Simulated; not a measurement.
**C₂H₆ClNZn (SMILES C[N](C)[Zn][Cl]): density, localisation and related maps**

```xyz
11

C    -1.1099   -0.5144    0.5522
N    -0.0119    0.1532   -0.0939
C     1.2348   -0.5470    0.0625
Zn   -0.1780    1.7040   -0.9924
Cl   -0.3717    3.5046   -2.0393
H    -0.9422   -0.6209    1.6359
H    -1.2642   -1.5282    0.1495
H    -2.0466    0.0329    0.4209
H     1.5120   -0.6550    1.1234
H     2.0549   -0.0241   -0.4357
H     1.1880   -1.5623   -0.3626
```

Geometry: PBE0-D4/def2-TZVP.

Level of theory: RKS PBE0-D4/def2-TZVPP.

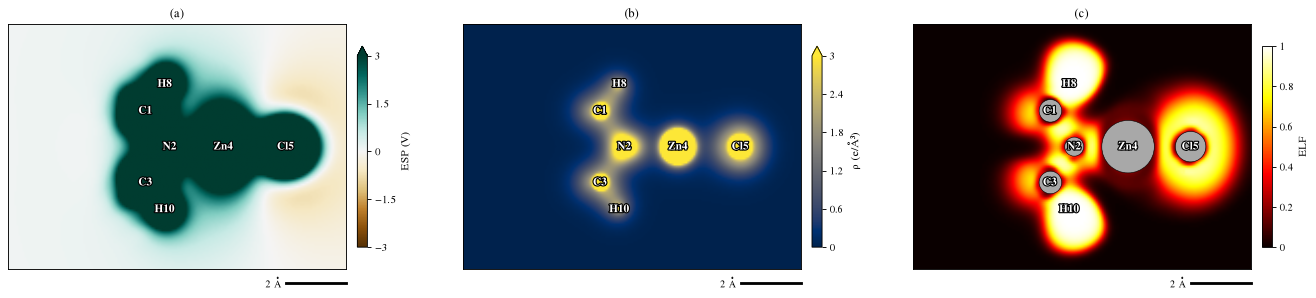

Figure 1. (a) electrostatic potential; (b) total electron density; (c) ELF on the plane of atoms N2, C1 and H8. Grey discs cover the atomic cores in the ELF map.

Q: Read the bonding off the picture.

A: The section cuts through C, N, Zn, Cl and H sites. C–N (1.44 Å): the density is about 2 e/Å³ at the midpoint; the ELF peaks at about 0.90 between the atoms: localised, covalent bonding. Zn–N (1.80 Å): ρ is about 0.95 e/Å³ halfway; the ELF peaks at about 0.85 in the valence shell of N, 0.6 Å from its nucleus, and is about 0.30 at the midpoint. Zn–Cl (2.09 Å): ρ at the midpoint is about 0.76 e/Å³; the ELF peaks at about 0.80 in the valence shell of Cl, 0.8 Å from its nucleus, and is about 0.50 at the midpoint. C–H (1.09 Å): the density is about 2 e/Å³ at the midpoint; the ELF climbs to about 1 towards the hydrogen, as it does in any bond to H: a covalent bond by its length. The ELF also peaks beside Cl5, away from the bonds: lone-pair regions. In this plane, outside the dense part of the molecule, the potential is most negative (−0.7 V) near Cl5.

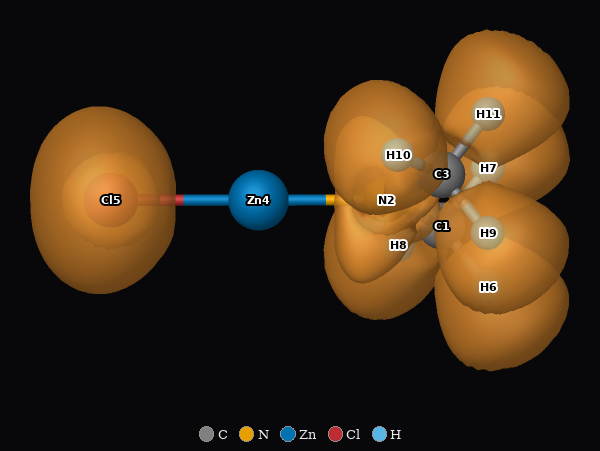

Figure 2. Isosurface of the ELF at 0.75 (orange), seen from one side. Only the valence region is drawn (cores and ρ < 0.01 e/Å³ removed).

Q: What do the ELF domains correspond to?

A: The ELF exceeds this value in six regions around hydrogen nuclei, one region on N in which the atom's valence shell and bonds are merged and one region wrapped around Cl (its valence shell).

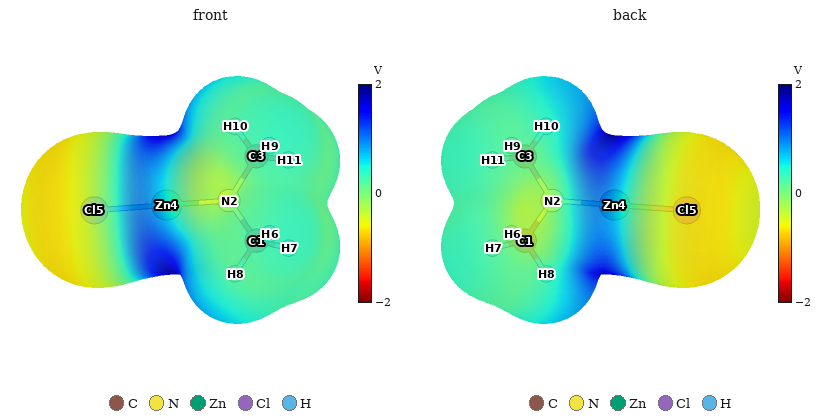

Figure 3. The electrostatic potential painted on the density surface at 0.001 e/bohr³, seen from the front and from behind; red is negative and blue positive.

Q: Where is the surface potential most negative and most positive?

A: The most negative region (about −0.7 V) lies over Cl5, the most positive (about +1.8 V) over Zn4.

Time and hardware: a run of the PBE0-D4/def2-TZVPP single point behind this (11 atoms in its input) took 2.5 s on 8 threads of Arm Neoverse V2. Launch command: `dft run in.yaml --threads 8 --pin off --events-out ev --progress --plain --max-ram 18278MiB`. The host was shared, and the program was a development build.
